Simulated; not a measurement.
# ClH2 (charge +1): geometry optimisation

What geometry does ClH2 (charge +1) take? The task is a geometry optimisation, for ClH2 (charge +1). SMILES: [ClH2+].

All numbers are computed with an electronic-structure code, driven from Python. Level of theory: B3LYP+D3(BJ)/def2-SVP.

## Step 1: Starting point

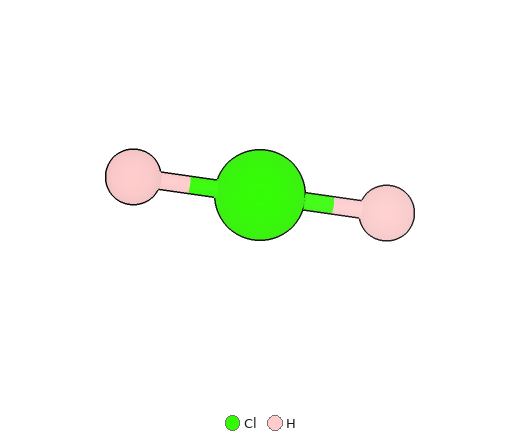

The structure that the script starts from, seen from a chosen angle (chlorine green, hydrogen pink).

The script reads clh2.xyz:

```xyz
3

Cl    0.00000    0.00010    0.00000
H    -1.37560    0.01420    0.00000
H     1.37560   -0.01430    0.00000
```

## Step 2: The script

File clh2_opt.py:

```python
# -*- coding: utf-8 -*-
import itertools

import dft as az
from ase.data import atomic_numbers, covalent_radii
import numpy as np


def main():
    mol = az.Crystal.molecule_from_extxyz("clh2.xyz")

    job = mol.calculation().basis(gaussian="def2-SVP").functional("b3lyp", dispersion="d3bj").charge(1)
    symbols = [site.symbol for site in mol.cartesian_sites]
    start = np.array([site.position_ang for site in mol.cartesian_sites], dtype=float)
    def progress(event):
        if event["event"] == "relax_step":
            row = event["data"]
            print(f"step {row['step']:3d}  E = {row['lagrangian_ev']:.6f} eV  largest force component {row['allowed_force_max_ev_ang']:.4f} eV/A")


    summary = job.relax(force_tolerance=0.01).session().plan().execute(on_event=progress).report
    end = np.array(summary["positions_ang"])

    print("reference energy %16.6f eV" % summary["reference_energy_ev"])
    print("total energy     %16.6f eV" % summary["free_energy_ev"])
    print("occupied orbitals outside the frozen core (up, down):", summary["n_occupied"], " frozen:", summary["n_frozen"], " virtual:", summary["n_virtual"])

    radius = [covalent_radii[atomic_numbers[s]] for s in symbols]
    span = lambda where, i, j: np.linalg.norm(where[i] - where[j])
    bonded = [(i, j) for i, j in itertools.combinations(range(len(symbols)), 2) if min(span(start, i, j), span(end, i, j)) < 1.2 * (radius[i] + radius[j])]
    print("pair        before    after (A)")
    for i, j in bonded:
        print(f"{symbols[i]}{i}-{symbols[j]}{j}".ljust(10), f"{span(start, i, j):8.4f} {span(end, i, j):8.4f}")

    charges = summary["charge_distribution"]
    dipole = np.array(charges["dipole_moment_e_ang"]) * 4.803205
    print("dipole (D): {:.3f} {:.3f} {:.3f}, length {:.3f}".format(*dipole, np.linalg.norm(dipole)))
    print("atom  Mulliken   Lowdin")
    for symbol, m, l in zip(symbols, charges["mulliken_charges_e"], charges["lowdin_charges_e"]):
        print(f"{symbol:4s} {m:9.3f} {l:8.3f}")


if __name__ == "__main__":
    main()
```

## Step 3: Launch

Launch:

```
$ python clh2_opt.py
```

Output:

```text
step   1  E = -12539.127534 eV  largest force component 0.8758 eV/A
step   2  E = -12539.157642 eV  largest force component 0.4222 eV/A
step   3  E = -12539.165755 eV  largest force component 0.0379 eV/A
step   4  E = -12539.166060 eV  largest force component 0.0987 eV/A
step   5  E = -12539.168664 eV  largest force component 0.3137 eV/A
step   6  E = -12539.557015 eV  largest force component 3.0771 eV/A
step   7  E = -12540.695864 eV  largest force component 3.0250 eV/A
step   8  E = -12541.453664 eV  largest force component 1.2345 eV/A
step   9  E = -12541.507907 eV  largest force component 1.0222 eV/A
step  10  E = -12541.594980 eV  largest force component 0.1077 eV/A
step  11  E = -12541.595208 eV  largest force component 0.0144 eV/A
step  12  E = -12541.595215 eV  largest force component 0.0001 eV/A
reference energy    -12541.561179 eV
total energy        -12541.595348 eV
occupied orbitals outside the frozen core (up, down): [9, 9]  frozen: 0  virtual: [19, 19]
pair        before    after (A)
Cl0-H1       1.3757   1.3216
Cl0-H2       1.3757   1.3216
dipole (D): -0.023 -2.238 -0.000, length 2.238
atom  Mulliken   Lowdin
Cl       0.435    0.796
H        0.282    0.102
H        0.282    0.102
```

Wall time 5.3 s (1 thread of Arm Neoverse V1, shared host); peak memory 0.15 GiB.

## Step 4: The run's own record

The report of the run holds:

| item | value |
| --- | --- |
| SCF cycles in all | 103 |
| orbitals | 28 |
| total energy (eV) | -12541.59535 |

## Step 5: How the relaxation went

Relaxation path:

| step | E - E(step 1) (eV) | largest force component (eV/Å) |
| --- | --- | --- |
| 1 | 0.0000 | 0.8758 |
| 2 | -0.0301 | 0.4222 |
| 3 | -0.0382 | 0.0379 |
| 4 | -0.0385 | 0.0987 |
| 5 | -0.0411 | 0.3137 |
| 6 | -0.4295 | 3.0771 |
| 7 | -1.5683 | 3.0250 |
| 8 | -2.3261 | 1.2345 |
| 9 | -2.3804 | 1.0222 |
| 10 | -2.4674 | 0.1077 |
| 11 | -2.4677 | 0.0144 |
| 12 | -2.4677 | 0.0001 |

Step 1 is the start.

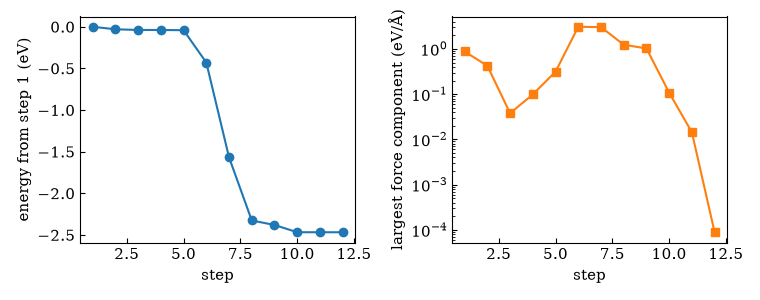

Energy and largest force along the relaxation.

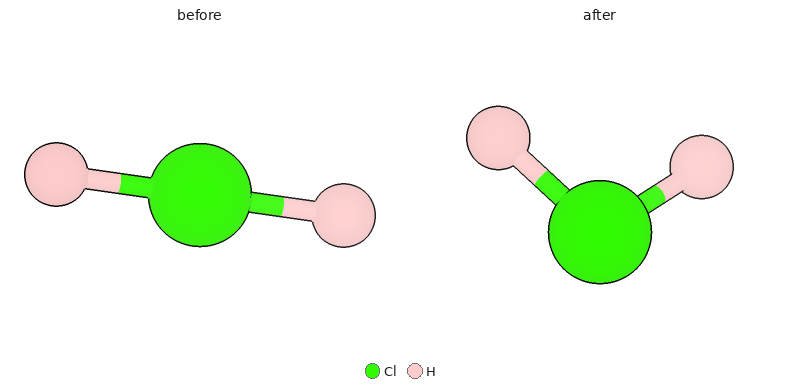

The structure before (left) and after (right) the relaxation, drawn at the same scale.

Before: Bond lengths: Cl1–H2 1.376 Å, Cl1–H3 1.376 Å. Angles: H2–Cl1–H3 180.0°.

After: Bond lengths: Cl1–H2 1.322 Å, Cl1–H3 1.322 Å. Angles: H2–Cl1–H3 94.9°.

## Step 6: Outcome

| quantity | value |
| --- | --- |
| total energy | -12541.5953 eV |
| moves of the relaxation | 11 |
| energy gained | 2.468 eV |
| last largest force component | 0.0001 eV/Å |

After 11 moves the largest shift is 0.596 Å, of atom 1 (Cl). Reading the output:
- The end point is the stationary point reached from this start; no frequency run checks that it is a minimum, and the basis set is modest.
- The Löwdin charges here are taken after orthogonalising the functions within each atom; they differ from plain Löwdin charges, and their signs can be unphysical.
- An ion's dipole depends on the origin; the program takes it about the centre of nuclear charge.
- Total less reference energy is the dispersion correction.
- b3lyp holds the VWN-RPA fit, as in Gaussian; the form of ORCA and Turbomole is b3lyp5. The dipole of an ion depends on the origin.
